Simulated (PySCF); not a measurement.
# C5H8: NMR shielding calculation

The run: NMR shielding calculation of C5H8, SMILES C=C1CCC1. Method and program: GIAO PBE0/pcSseg-1 NMR shielding, non-relativistic, gas phase (PySCF 2.14.0).

The geometry comes from this level: GFN2-xTB, coordinate held. Figures and captions count atoms from 1; the log counts them from 0 in places.

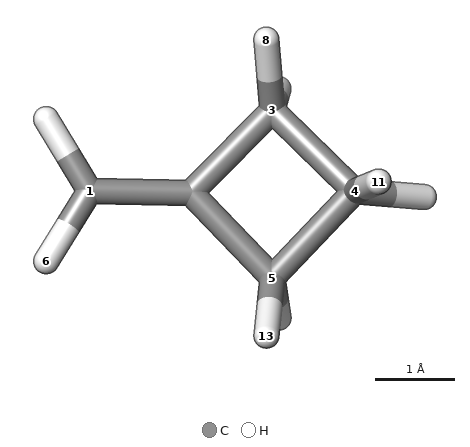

The structure as given in the input (stick view, seen on its broad side; atoms are numbered from 1 in the order of the input). Bond lengths as drawn: C–C 1.32 to 1.54 Å and C–H 1.08 to 1.09 Å.

## Input file
```
{"job": {"kind": "nmr", "xc": "PBE0", "basis": "pcSseg-1", "every": 1, "pop": false}, "charge": 0, "multiplicity": 1}
C      1.953844     0.107197     0.318185
C      0.677049     0.009420     0.017384
C     -0.347871    -1.086523     0.136128
C     -1.432558     0.002264     0.045379
C     -0.364402     0.984366    -0.469230
H      2.495562     1.030030     0.192897
H      2.508713    -0.730127     0.707829
H     -0.319515    -1.686866     1.044696
H     -0.345061    -1.752809    -0.726004
H     -2.266203    -0.200420    -0.624489
H     -1.817457     0.284657     1.022477
H     -0.366978     1.080605    -1.554468
H     -0.347365     1.979873    -0.027166
```

The first line tells a small driver script what to run in PySCF; the rest is the geometry in Å.

Command:
```bash
OMP_NUM_THREADS=1 python <driver script> task.json out
```

## What the program printed
```
coarse grid: 10392 points
cycle   1  E = -194.9581640056  dE =  6.156e-01  |g| = 3.555e-01  |ddm| = 3.195e+00
cycle   2  E = -194.9580239717  dE =  1.400e-04  |g| = 3.686e-01  |ddm| = 7.057e-01
cycle   3  E = -194.9943788960  dE = -3.635e-02  |g| = 2.669e-02  |ddm| = 3.668e-01
cycle   4  E = -194.9944526957  dE = -7.380e-05  |g| = 1.798e-02  |ddm| = 3.856e-02
cycle   5  E = -194.9945181218  dE = -6.543e-05  |g| = 7.208e-03  |ddm| = 1.895e-02
cycle   6  E = -194.9945313708  dE = -1.325e-05  |g| = 8.879e-04  |ddm| = 6.058e-03
cycle   7  E = -194.9945315588  dE = -1.880e-07  |g| = 1.271e-04  |ddm| = 8.029e-04
final grid: 99016 points
cycle   8  E = -195.0268598563  dE = -2.870e-05  |g| = 7.365e-03  |ddm| = 2.976e-02
cycle   9  E = -195.0268535686  dE =  6.288e-06  |g| = 8.976e-03  |ddm| = 1.509e-02
cycle  10  E = -195.0268739246  dE = -2.036e-05  |g| = 1.424e-03  |ddm| = 8.564e-03
cycle  11  E = -195.0268744148  dE = -4.902e-07  |g| = 2.006e-04  |ddm| = 1.188e-03
cycle  12  E = -195.0268744250  dE = -1.014e-08  |g| = 4.053e-05  |ddm| = 1.870e-04
cycle  13  E = -195.0268744253  dE = -3.145e-10  |g| = 1.660e-05  |ddm| = 4.736e-05
```

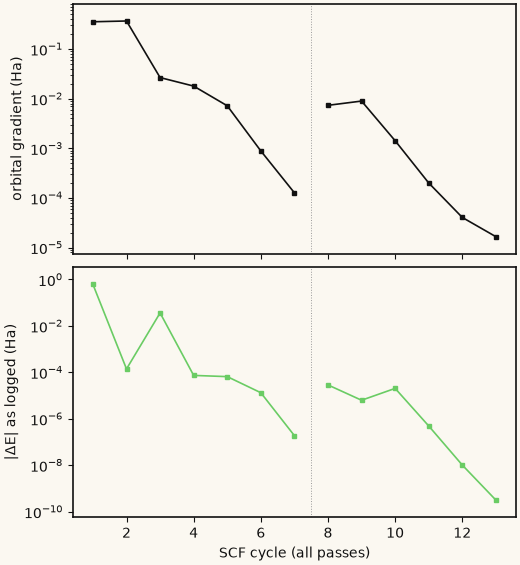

Convergence of the self-consistent field: orbital gradient and size of the energy change against the SCF cycle. The dotted line marks the change from a coarse to the final integration grid. The first 7 cycles use a coarse grid, the final grid takes over at cycle 8, and the field converges after 13 cycles in all.

```
converged SCF energy = -195.0268744253

GIAO shielding tensors (ppm)
atom      isotropic    diamagn.    paramagn.     s11        s22        s33       span
  0 C       75.340     253.127    -177.787    -33.320     98.940    160.399    193.719
  1 C       29.089     261.068    -231.979    -82.201     24.724    144.744    226.946
  2 C      153.486     247.607     -94.121    137.550    152.091    170.819     33.269
  3 C      169.055     249.485     -80.431    158.542    170.503    178.119     19.577
  4 C      153.387     247.613     -94.226    137.424    151.958    170.777     33.352
  5 H       26.559      30.453      -3.894     23.254     25.823     30.600      7.345
  6 H       26.559      30.450      -3.891     23.250     25.827     30.601      7.350
  7 H       29.145      30.358      -1.213     25.678     27.163     34.595      8.917
  8 H       28.873      29.896      -1.023     25.974     27.288     33.357      7.383
  9 H       29.886      29.635       0.251     26.763     26.862     36.032      9.269
 10 H       29.743      30.322      -0.579     27.095     27.387     34.746      7.651
 11 H       28.875      29.902      -1.027     25.982     27.290     33.353      7.371
 12 H       29.145      30.360      -1.216     25.684     27.161     34.589      8.906
```

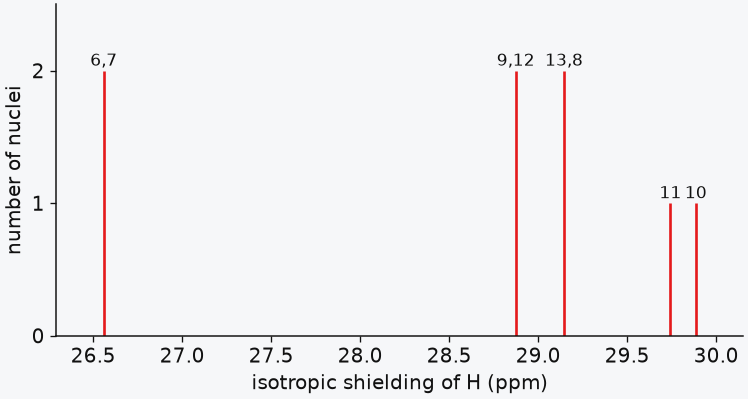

Isotropic shieldings of the hydrogen nuclei in this fixed geometry, labelled by atom number; shielding grows to the right, so chemical shift grows to the left. The least shielded is H6 (26.6 ppm), the most shielded H10 (29.9 ppm).

## Summary

```json
{"quantity": "outcome", "value": "converged"}
{"quantity": "total energy", "value": "−195.026874 hartree"}
{"quantity": "HOMO", "value": "−7.06 eV"}
{"quantity": "LUMO", "value": "0.36 eV"}
{"quantity": "dipole moment", "value": "0.52 D"}
{"quantity": "isotropic shielding, C", "value": "29.1 to 169.1 ppm"}
{"quantity": "isotropic shielding, H", "value": "26.6 to 29.9 ppm"}
{"quantity": "hardware", "value": "1 CPU thread, shared host"}
{"quantity": "wall time", "value": "8.3 s"}
{"quantity": "peak memory", "value": "0.59 GiB"}
```

Hardware: one thread of Intel Xeon Platinum 8488C. The machine was shared with other jobs.
